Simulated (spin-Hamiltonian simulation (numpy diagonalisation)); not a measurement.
# Zeeman diagram of Tl²⁺

Levels of a spin Hamiltonian for Tl²⁺ (an ion with a single 6s electron) with the field along x. Spin S = 1/2; g = 1.9976, 2.0035 and 2.0041 along x, y and z; A(²⁰⁵Tl) = 118900 MHz.

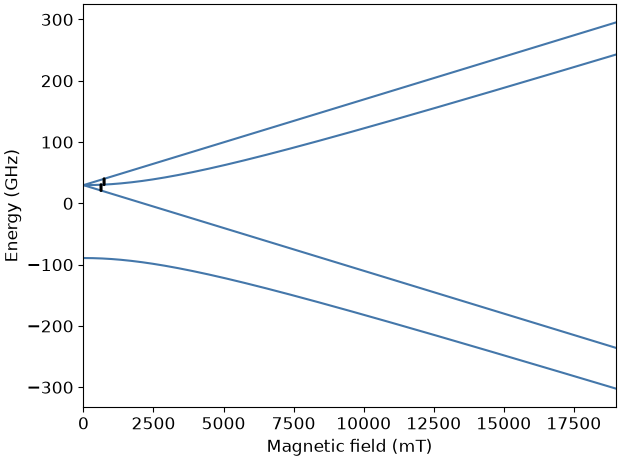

The diagram has 4 levels: 2S + 1 = 2 for the electron spin times 2I + 1 = 2 for the ²⁰⁵Tl nucleus. At zero field they fall into two groups, 119000 MHz apart. The splitting comes from the hyperfine coupling alone. Short strokes mark the allowed transitions at 9.4 GHz: 626.9 mT and 736.5 mT. Towards strong fields the slopes approach ±g μ_B/2h = ±14.0 GHz/T. Within each bundle neighbouring levels end up about |A|/2 = 59400 MHz apart, with A the hyperfine coupling along x.

Values given without a source come from calculations.
